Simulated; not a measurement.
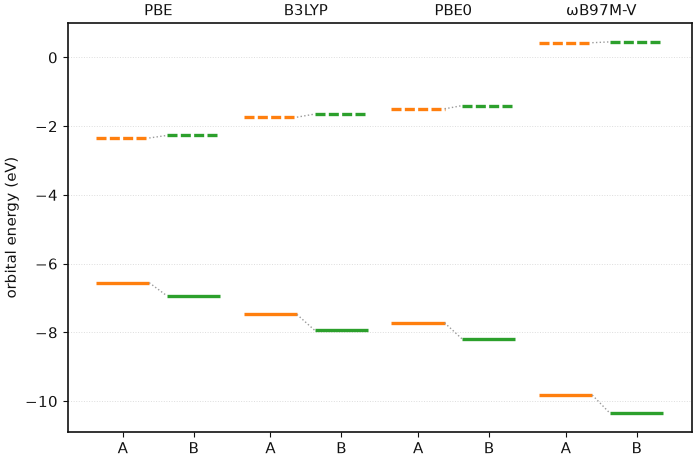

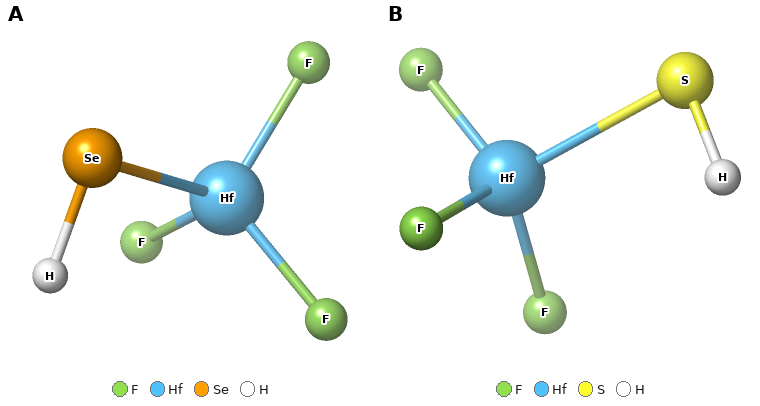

One change: A, HfHSeF₃ (SMILES [F][Hf]([F])([F])[SeH]), becomes B, HfHSF₃ (SMILES [F][Hf]([F])([F])[SH]). SeH on Hf is replaced by SH. HOMO (solid) and LUMO (dashed) computed in def2-TZVPP at PBE0-D4/def2-TZVP geometries, both minima by their frequencies, gas phase. Empty levels above zero depend strongly on the basis.

What does the change do to HOMO and LUMO?

PBE: the HOMO falls by 0.38 eV, the LUMO rises by 0.07 eV, and the separation goes from 4.21 to 4.67 eV. B3LYP: the HOMO falls by 0.46 eV, the LUMO rises by 0.09 eV, and the separation goes from 5.74 to 6.29 eV. PBE0: the HOMO falls by 0.48 eV, the LUMO rises by 0.10 eV, and the separation goes from 6.23 to 6.80 eV. ωB97M-V: the HOMO falls by 0.53 eV, the LUMO rises by 0.02 eV, and the separation goes from 10.25 to 10.81 eV.

Do the functionals agree on the effect?

They agree on the direction for both levels; the HOMO shift lies between −0.53 and −0.38 eV and the LUMO shift between 0.02 and 0.10 eV, while the separations themselves differ by up to 6.1 eV between functionals.

Caveats: core potentials past krypton; spin-orbit coupling is left out, and with Hf it can shift these values.
